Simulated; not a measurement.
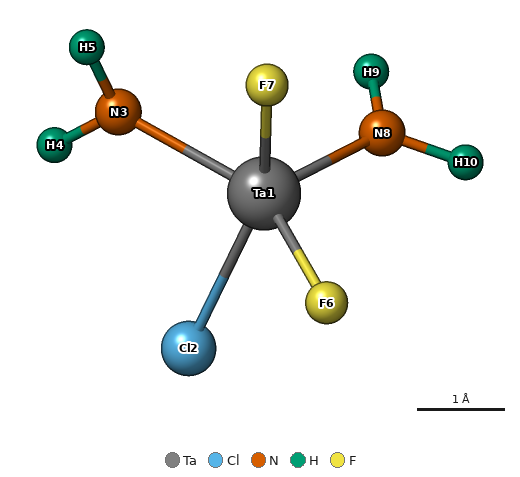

Figure 1. The structure as given in the input (ball-and-stick view, seen at a tilt; atoms are numbered from 1 in the order of the input). Sticks mark near contacts. Bond lengths as drawn: Cl–Ta 2.37 Å, F–Ta 1.91 Å, H–N 1.02 to 1.03 Å and N–Ta 1.96 to 1.99 Å.

Molecular dynamics, with input and output: TaN2H4ClF2 (part 1 of 2)

System: TaN2H4ClF2.
Method: RKS PBE-D4/def2-SVP.

It belongs to a series of runs on one base structure; here: dynamics from the start. Figures and captions count atoms from 1; the log counts them from 0 in places.

Log:
```
Engine: dft, x86_64-unknown-linux-gnu
Functional definition: PBE
  parameter kappa = 0.804
  parameter beta = 0.06672455060314922
  exchange = pbe_x(kappa = kappa, mu = beta*pi^2/3)
  correlation = pbe_c(beta = beta)
1371 factors; their error is unknown
mean field evaluation 1: about -22518.4004 eV, gradient 9.9e1 eV
mean field evaluation 2: about -22337.5391 eV, gradient 2.6e2 eV
mean field evaluation 4: about -22536.2341 eV, gradient 2.3e1 eV
mean field evaluation 8: about -22537.7074 eV, gradient 3.8e-1 eV
mean field evaluation 16: about -22537.6291 eV, gradient 2.2e-3 eV
mean field -22537.62914925 eV, -828.2425946814 hartree, gradient 6.4e-5 eV, S^2 0.000000; 0 other end points of the search recorded, 0 dependent functions left out
the calculation of the forces begins
reference -22537.62921551 eV, -828.2425971162 hartree; 33, 33 occupied and 93, 93 virtual orbitals, 1371 factors
md step     0: t =     0.00 fs  T =   300.0 K  F+E_penalty+E_count = -22537.84600558 eV  E_kin = 0.310224 eV  conserved = -22537.53578159 eV  (31 SCF iters)
these checks for a lower state are left out or cut short: starts, cluster_reference, orbital_swaps, neighbouring_geometries, increment
1371 factors; their error is unknown
mean field -22537.62412467 eV, -828.2424100312 hartree, gradient 1.6e-5 eV, S^2 0.000000; 0 other end points of the search recorded, 0 dependent functions left out
the calculation of the forces begins
reference -22537.62419089 eV, -828.2424124647 hartree; 33, 33 occupied and 93, 93 virtual orbitals, 1371 factors
md step     1: t =     0.50 fs  T =   295.0 K  F+E_penalty+E_count = -22537.84075583 eV  E_kin = 0.305102 eV  conserved = -22537.53565338 eV  (32 SCF iters, 3 dispersion substeps)
[... from here on the SCF iterations and repeated set-up lines of each step are left out, up to the last step ...]
md step     2: t =     1.00 fs  T =   281.5 K  F+E_penalty+E_count = -22537.82645664 eV  E_kin = 0.291061 eV  conserved = -22537.53539559 eV  (32 SCF iters, 3 dispersion substeps)
md step     3: t =     1.50 fs  T =   263.0 K  F+E_penalty+E_count = -22537.80704644 eV  E_kin = 0.271936 eV  conserved = -22537.53511202 eV  (32 SCF iters, 3 dispersion substeps)
md step     4: t =     2.00 fs  T =   243.8 K  F+E_penalty+E_count = -22537.78694994 eV  E_kin = 0.252065 eV  conserved = -22537.53488946 eV  (32 SCF iters, 3 dispersion substeps)
md step     5: t =     2.50 fs  T =   227.2 K  F+E_penalty+E_count = -22537.76969012 eV  E_kin = 0.234921 eV  conserved = -22537.53477833 eV  (32 SCF iters, 3 dispersion substeps)
md step     6: t =     3.00 fs  T =   215.0 K  F+E_penalty+E_count = -22537.75705387 eV  E_kin = 0.222280 eV  conserved = -22537.53479060 eV  (32 SCF iters, 3 dispersion substeps)
md step     7: t =     3.50 fs  T =   206.9 K  F+E_penalty+E_count = -22537.74887651 eV  E_kin = 0.213999 eV  conserved = -22537.53490429 eV  (31 SCF iters, 3 dispersion substeps)
md step     8: t =     4.00 fs  T =   201.5 K  F+E_penalty+E_count = -22537.74338705 eV  E_kin = 0.208357 eV  conserved = -22537.53506935 eV  (32 SCF iters, 3 dispersion substeps)
md step     9: t =     4.50 fs  T =   196.2 K  F+E_penalty+E_count = -22537.73801871 eV  E_kin = 0.202859 eV  conserved = -22537.53521485 eV  (32 SCF iters, 3 dispersion substeps)
md step    10: t =     5.00 fs  T =   188.9 K  F+E_penalty+E_count = -22537.73054229 eV  E_kin = 0.195351 eV  conserved = -22537.53526564 eV  (32 SCF iters, 3 dispersion substeps)
md step    11: t =     5.50 fs  T =   179.1 K  F+E_penalty+E_count = -22537.72023723 eV  E_kin = 0.185161 eV  conserved = -22537.53517215 eV  (32 SCF iters, 3 dispersion substeps)
md step    12: t =     6.00 fs  T =   168.1 K  F+E_penalty+E_count = -22537.70861964 eV  E_kin = 0.173792 eV  conserved = -22537.53494795 eV  (32 SCF iters, 3 dispersion substeps)
md step    13: t =     6.50 fs  T =   159.2 K  F+E_penalty+E_count = -22537.69917462 eV  E_kin = 0.164633 eV  conserved = -22537.53468811 eV  (32 SCF iters, 3 dispersion substeps)
md step    14: t =     7.00 fs  T =   156.2 K  F+E_penalty+E_count = -22537.69586607 eV  E_kin = 0.161505 eV  conserved = -22537.53453628 eV  (33 SCF iters, 3 dispersion substeps)
md step    15: t =     7.50 fs  T =   161.1 K  F+E_penalty+E_count = -22537.70096414 eV  E_kin = 0.166572 eV  conserved = -22537.53460060 eV  (31 SCF iters, 3 dispersion substeps)
md step    16: t =     8.00 fs  T =   172.9 K  F+E_penalty+E_count = -22537.71344564 eV  E_kin = 0.178819 eV  conserved = -22537.53487490 eV  (31 SCF iters, 3 dispersion substeps)
md step    17: t =     8.50 fs  T =   187.8 K  F+E_penalty+E_count = -22537.72910770 eV  E_kin = 0.194166 eV  conserved = -22537.53523542 eV  (33 SCF iters, 3 dispersion substeps)
md step    18: t =     9.00 fs  T =   200.4 K  F+E_penalty+E_count = -22537.74242939 eV  E_kin = 0.207257 eV  conserved = -22537.53551979 eV  (32 SCF iters, 3 dispersion substeps)
md step    19: t =     9.50 fs  T =   206.8 K  F+E_penalty+E_count = -22537.74902158 eV  E_kin = 0.213806 eV  conserved = -22537.53562275 eV  (32 SCF iters, 3 dispersion substeps)
md step    20: t =    10.00 fs  T =   205.2 K  F+E_penalty+E_count = -22537.74725716 eV  E_kin = 0.212191 eV  conserved = -22537.53553700 eV  (32 SCF iters, 3 dispersion substeps)
md step    21: t =    10.50 fs  T =   196.9 K  F+E_penalty+E_count = -22537.73843010 eV  E_kin = 0.203635 eV  conserved = -22537.53533206 eV  (32 SCF iters, 3 dispersion substeps)
md step    22: t =    11.00 fs  T =   184.9 K  F+E_penalty+E_count = -22537.72572380 eV  E_kin = 0.191222 eV  conserved = -22537.53510373 eV  (32 SCF iters, 3 dispersion substeps)
md step    23: t =    11.50 fs  T =   172.6 K  F+E_penalty+E_count = -22537.71272767 eV  E_kin = 0.178462 eV  conserved = -22537.53493321 eV  (32 SCF iters, 3 dispersion substeps)
md step    24: t =    12.00 fs  T =   162.5 K  F+E_penalty+E_count = -22537.70214996 eV  E_kin = 0.168015 eV  conserved = -22537.53486653 eV  (32 SCF iters, 3 dispersion substeps)
md step    25: t =    12.50 fs  T =   155.6 K  F+E_penalty+E_count = -22537.69506241 eV  E_kin = 0.160946 eV  conserved = -22537.53491354 eV  (31 SCF iters, 3 dispersion substeps)
md step    26: t =    13.00 fs  T =   151.4 K  F+E_penalty+E_count = -22537.69073144 eV  E_kin = 0.156543 eV  conserved = -22537.53505253 eV  (32 SCF iters, 3 dispersion substeps)
md step    27: t =    13.50 fs  T =   147.6 K  F+E_penalty+E_count = -22537.68697282 eV  E_kin = 0.152671 eV  conserved = -22537.53523510 eV  (32 SCF iters, 3 dispersion substeps)
md step    28: t =    14.00 fs  T =   141.7 K  F+E_penalty+E_count = -22537.68094708 eV  E_kin = 0.146559 eV  conserved = -22537.53539149 eV  (32 SCF iters, 3 dispersion substeps)
md step    29: t =    14.50 fs  T =   131.4 K  F+E_penalty+E_count = -22537.67028875 eV  E_kin = 0.135919 eV  conserved = -22537.53544333 eV  (32 SCF iters, 3 dispersion substeps)
md step    30: t =    15.00 fs  T =   116.2 K  F+E_penalty+E_count = -22537.65433300 eV  E_kin = 0.120142 eV  conserved = -22537.53533247 eV  (32 SCF iters, 3 dispersion substeps)
md step    31: t =    15.50 fs  T =    97.8 K  F+E_penalty+E_count = -22537.63497105 eV  E_kin = 0.101111 eV  conserved = -22537.53506311 eV  (32 SCF iters, 3 dispersion substeps)
md step    32: t =    16.00 fs  T =    80.3 K  F+E_penalty+E_count = -22537.61650942 eV  E_kin = 0.083038 eV  conserved = -22537.53472910 eV  (32 SCF iters, 3 dispersion substeps)
md step    33: t =    16.50 fs  T =    68.6 K  F+E_penalty+E_count = -22537.60416595 eV  E_kin = 0.070983 eV  conserved = -22537.53448878 eV  (32 SCF iters, 3 dispersion substeps)
md step    34: t =    17.00 fs  T =    66.3 K  F+E_penalty+E_count = -22537.60164743 eV  E_kin = 0.068525 eV  conserved = -22537.53447446 eV  (33 SCF iters, 3 dispersion substeps)
md step    35: t =    17.50 fs  T =    73.4 K  F+E_penalty+E_count = -22537.60917173 eV  E_kin = 0.075879 eV  conserved = -22537.53469604 eV  (32 SCF iters, 3 dispersion substeps)
md step    36: t =    18.00 fs  T =    86.8 K  F+E_penalty+E_count = -22537.62333680 eV  E_kin = 0.089775 eV  conserved = -22537.53502686 eV  (32 SCF iters, 3 dispersion substeps)
md step    37: t =    18.50 fs  T =   101.8 K  F+E_penalty+E_count = -22537.63901988 eV  E_kin = 0.105267 eV  conserved = -22537.53529427 eV  (32 SCF iters, 3 dispersion substeps)
md step    38: t =    19.00 fs  T =   114.3 K  F+E_penalty+E_count = -22537.65199639 eV  E_kin = 0.118238 eV  conserved = -22537.53539084 eV  (32 SCF iters, 3 dispersion substeps)
md step    39: t =    19.50 fs  T =   122.9 K  F+E_penalty+E_count = -22537.66062215 eV  E_kin = 0.127038 eV  conserved = -22537.53532023 eV  (34 SCF iters, 3 dispersion substeps)
md step    40: t =    20.00 fs  T =   128.2 K  F+E_penalty+E_count = -22537.66585915 eV  E_kin = 0.132548 eV  conserved = -22537.53516207 eV  (32 SCF iters, 3 dispersion substeps)
md step    41: t =    20.50 fs  T =   132.6 K  F+E_penalty+E_count = -22537.67010669 eV  E_kin = 0.137071 eV  conserved = -22537.53500841 eV  (32 SCF iters, 3 dispersion substeps)
md step    42: t =    21.00 fs  T =   138.2 K  F+E_penalty+E_count = -22537.67577635 eV  E_kin = 0.142960 eV  conserved = -22537.53492067 eV  (32 SCF iters, 3 dispersion substeps)
md step    43: t =    21.50 fs  T =   146.6 K  F+E_penalty+E_count = -22537.68428922 eV  E_kin = 0.151614 eV  conserved = -22537.53492099 eV  (32 SCF iters, 3 dispersion substeps)
md step    44: t =    22.00 fs  T =   157.7 K  F+E_penalty+E_count = -22537.69567230 eV  E_kin = 0.163070 eV  conserved = -22537.53500370 eV  (32 SCF iters, 3 dispersion substeps)
md step    45: t =    22.50 fs  T =   170.2 K  F+E_penalty+E_count = -22537.70861556 eV  E_kin = 0.176043 eV  conserved = -22537.53514684 eV  (32 SCF iters, 3 dispersion substeps)
md step    46: t =    23.00 fs  T =   182.1 K  F+E_penalty+E_count = -22537.72081968 eV  E_kin = 0.188267 eV  conserved = -22537.53531578 eV  (32 SCF iters, 3 dispersion substeps)
md step    47: t =    23.50 fs  T =   190.6 K  F+E_penalty+E_count = -22537.72956381 eV  E_kin = 0.197068 eV  conserved = -22537.53546342 eV  (32 SCF iters, 3 dispersion substeps)
md step    48: t =    24.00 fs  T =   193.5 K  F+E_penalty+E_count = -22537.73246981 eV  E_kin = 0.200116 eV  conserved = -22537.53553554 eV  (32 SCF iters, 3 dispersion substeps)
md step    49: t =    24.50 fs  T =   189.8 K  F+E_penalty+E_count = -22537.72835224 eV  E_kin = 0.196261 eV  conserved = -22537.53549030 eV  (32 SCF iters, 3 dispersion substeps)
md step    50: t =    25.00 fs  T =   180.0 K  F+E_penalty+E_count = -22537.71785516 eV  E_kin = 0.186143 eV  conserved = -22537.53532440 eV  (32 SCF iters, 3 dispersion substeps)
md step    51: t =    25.50 fs  T =   166.5 K  F+E_penalty+E_count = -22537.70347342 eV  E_kin = 0.172198 eV  conserved = -22537.53509185 eV  (32 SCF iters, 3 dispersion substeps)
md step    52: t =    26.00 fs  T =   152.6 K  F+E_penalty+E_count = -22537.68871237 eV  E_kin = 0.157832 eV  conserved = -22537.53488875 eV  (32 SCF iters, 3 dispersion substeps)
md step    53: t =    26.50 fs  T =   141.2 K  F+E_penalty+E_count = -22537.67663758 eV  E_kin = 0.146025 eV  conserved = -22537.53480072 eV  (32 SCF iters, 3 dispersion substeps)
md step    54: t =    27.00 fs  T =   133.6 K  F+E_penalty+E_count = -22537.66859771 eV  E_kin = 0.138113 eV  conserved = -22537.53484613 eV  (32 SCF iters, 3 dispersion substeps)
md step    55: t =    27.50 fs  T =   129.1 K  F+E_penalty+E_count = -22537.66394558 eV  E_kin = 0.133512 eV  conserved = -22537.53496384 eV  (32 SCF iters, 3 dispersion substeps)
md step    56: t =    28.00 fs  T =   126.3 K  F+E_penalty+E_count = -22537.66092892 eV  E_kin = 0.130567 eV  conserved = -22537.53506066 eV  (32 SCF iters, 3 dispersion substeps)
md step    57: t =    28.50 fs  T =   123.6 K  F+E_penalty+E_count = -22537.65807030 eV  E_kin = 0.127861 eV  conserved = -22537.53507684 eV  (32 SCF iters, 3 dispersion substeps)
md step    58: t =    29.00 fs  T =   121.0 K  F+E_penalty+E_count = -22537.65508468 eV  E_kin = 0.125107 eV  conserved = -22537.53501479 eV  (32 SCF iters, 3 dispersion substeps)
md step    59: t =    29.50 fs  T =   119.1 K  F+E_penalty+E_count = -22537.65288020 eV  E_kin = 0.123165 eV  conserved = -22537.53492161 eV  (32 SCF iters, 3 dispersion substeps)
md step    60: t =    30.00 fs  T =   119.3 K  F+E_penalty+E_count = -22537.65287976 eV  E_kin = 0.123409 eV  conserved = -22537.53484995 eV  (32 SCF iters, 3 dispersion substeps)
md step    61: t =    30.50 fs  T =   122.8 K  F+E_penalty+E_count = -22537.65622067 eV  E_kin = 0.126947 eV  conserved = -22537.53483261 eV  (34 SCF iters, 3 dispersion substeps)
md step    62: t =    31.00 fs  T =   129.7 K  F+E_penalty+E_count = -22537.66322553 eV  E_kin = 0.134096 eV  conserved = -22537.53487912 eV  (32 SCF iters, 3 dispersion substeps)
md step    63: t =    31.50 fs  T =   139.4 K  F+E_penalty+E_count = -22537.67322415 eV  E_kin = 0.144198 eV  conserved = -22537.53498354 eV  (31 SCF iters, 3 dispersion substeps)
md step    64: t =    32.00 fs  T =   150.6 K  F+E_penalty+E_count = -22537.68463331 eV  E_kin = 0.155690 eV  conserved = -22537.53512945 eV  (31 SCF iters, 3 dispersion substeps)
md step    65: t =    32.50 fs  T =   160.9 K  F+E_penalty+E_count = -22537.69522318 eV  E_kin = 0.166370 eV  conserved = -22537.53528916 eV  (31 SCF iters, 3 dispersion substeps)
md step    66: t =    33.00 fs  T =   168.1 K  F+E_penalty+E_count = -22537.70257747 eV  E_kin = 0.173860 eV  conserved = -22537.53542073 eV  (32 SCF iters, 3 dispersion substeps)
md step    67: t =    33.50 fs  T =   170.5 K  F+E_penalty+E_count = -22537.70476008 eV  E_kin = 0.176268 eV  conserved = -22537.53547553 eV  (32 SCF iters, 3 dispersion substeps)
md step    68: t =    34.00 fs  T =   167.2 K  F+E_penalty+E_count = -22537.70105754 eV  E_kin = 0.172905 eV  conserved = -22537.53541950 eV  (32 SCF iters, 3 dispersion substeps)
md step    69: t =    34.50 fs  T =   159.3 K  F+E_penalty+E_count = -22537.69246192 eV  E_kin = 0.164745 eV  conserved = -22537.53526235 eV  (32 SCF iters, 3 dispersion substeps)
md step    70: t =    35.00 fs  T =   149.1 K  F+E_penalty+E_count = -22537.68146199 eV  E_kin = 0.154201 eV  conserved = -22537.53507373 eV  (32 SCF iters, 3 dispersion substeps)
md step    71: t =    35.50 fs  T =   139.3 K  F+E_penalty+E_count = -22537.67094143 eV  E_kin = 0.144049 eV  conserved = -22537.53495895 eV  (32 SCF iters, 3 dispersion substeps)
md step    72: t =    36.00 fs  T =   131.4 K  F+E_penalty+E_count = -22537.66258715 eV  E_kin = 0.135903 eV  conserved = -22537.53499271 eV  (32 SCF iters, 3 dispersion substeps)
md step    73: t =    36.50 fs  T =   124.9 K  F+E_penalty+E_count = -22537.65579913 eV  E_kin = 0.129186 eV  conserved = -22537.53515559 eV  (32 SCF iters, 3 dispersion substeps)
md step    74: t =    37.00 fs  T =   117.4 K  F+E_penalty+E_count = -22537.64801633 eV  E_kin = 0.121449 eV  conserved = -22537.53533455 eV  (32 SCF iters, 3 dispersion substeps)
md step    75: t =    37.50 fs  T =   106.4 K  F+E_penalty+E_count = -22537.63643130 eV  E_kin = 0.110012 eV  conserved = -22537.53539769 eV  (32 SCF iters, 3 dispersion substeps)
md step    76: t =    38.00 fs  T =    90.8 K  F+E_penalty+E_count = -22537.61998729 eV  E_kin = 0.093871 eV  conserved = -22537.53528407 eV  (32 SCF iters, 3 dispersion substeps)
md step    77: t =    38.50 fs  T =    72.2 K  F+E_penalty+E_count = -22537.60032746 eV  E_kin = 0.074618 eV  conserved = -22537.53503775 eV  (32 SCF iters, 3 dispersion substeps)
md step    78: t =    39.00 fs  T =    54.0 K  F+E_penalty+E_count = -22537.58116719 eV  E_kin = 0.055852 eV  conserved = -22537.53476931 eV  (32 SCF iters, 3 dispersion substeps)
md step    79: t =    39.50 fs  T =    40.2 K  F+E_penalty+E_count = -22537.56663009 eV  E_kin = 0.041596 eV  conserved = -22537.53458526 eV  (32 SCF iters, 3 dispersion substeps)
md step    80: t =    40.00 fs  T =    33.5 K  F+E_penalty+E_count = -22537.55959663 eV  E_kin = 0.034688 eV  conserved = -22537.53453744 eV  (32 SCF iters, 3 dispersion substeps)
md step    81: t =    40.50 fs  T =    34.8 K  F+E_penalty+E_count = -22537.56085106 eV  E_kin = 0.035936 eV  conserved = -22537.53461650 eV  (33 SCF iters, 3 dispersion substeps)
md step    82: t =    41.00 fs  T =    42.7 K  F+E_penalty+E_count = -22537.56916987 eV  E_kin = 0.044180 eV  conserved = -22537.53477647 eV  (33 SCF iters, 3 dispersion substeps)
md step    83: t =    41.50 fs  T =    55.1 K  F+E_penalty+E_count = -22537.58201570 eV  E_kin = 0.056951 eV  conserved = -22537.53496188 eV  (34 SCF iters, 3 dispersion substeps)
md step    84: t =    42.00 fs  T =    69.0 K  F+E_penalty+E_count = -22537.59642584 eV  E_kin = 0.071344 eV  conserved = -22537.53512114 eV  (32 SCF iters, 3 dispersion substeps)
md step    85: t =    42.50 fs  T =    82.1 K  F+E_penalty+E_count = -22537.60986107 eV  E_kin = 0.084866 eV  conserved = -22537.53521040 eV  (31 SCF iters, 3 dispersion substeps)
md step    86: t =    43.00 fs  T =    93.0 K  F+E_penalty+E_count = -22537.62091589 eV  E_kin = 0.096138 eV  conserved = -22537.53520128 eV  (32 SCF iters, 3 dispersion substeps)
md step    87: t =    43.50 fs  T =   101.8 K  F+E_penalty+E_count = -22537.62974568 eV  E_kin = 0.105306 eV  conserved = -22537.53509868 eV  (32 SCF iters, 3 dispersion substeps)
md step    88: t =    44.00 fs  T =   110.2 K  F+E_penalty+E_count = -22537.63794721 eV  E_kin = 0.113910 eV  conserved = -22537.53495629 eV  (32 SCF iters, 3 dispersion substeps)
md step    89: t =    44.50 fs  T =   119.9 K  F+E_penalty+E_count = -22537.64769143 eV  E_kin = 0.124031 eV  conserved = -22537.53486609 eV  (33 SCF iters, 3 dispersion substeps)
md step    90: t =    45.00 fs  T =   132.4 K  F+E_penalty+E_count = -22537.66030673 eV  E_kin = 0.136921 eV  conserved = -22537.53491012 eV  (32 SCF iters, 3 dispersion substeps)
md step    91: t =    45.50 fs  T =   146.8 K  F+E_penalty+E_count = -22537.67505043 eV  E_kin = 0.151832 eV  conserved = -22537.53509960 eV  (32 SCF iters, 3 dispersion substeps)
```

Time and hardware: the PBE-D4/def2-SVP dynamics run behind this (10 atoms in its input) took 9.8 min of wall time on 2 threads of Intel Xeon at 2.5 GHz (Skylake/Cascade Lake), with a peak memory of 0.2 GiB. Launch command: `dft run input.yaml --threads 2 --pin off --max-ram 3072MiB --backend cpu --events-out ev --progress --plain --runs-dir out`. The host was shared with other jobs. The program was a development build.
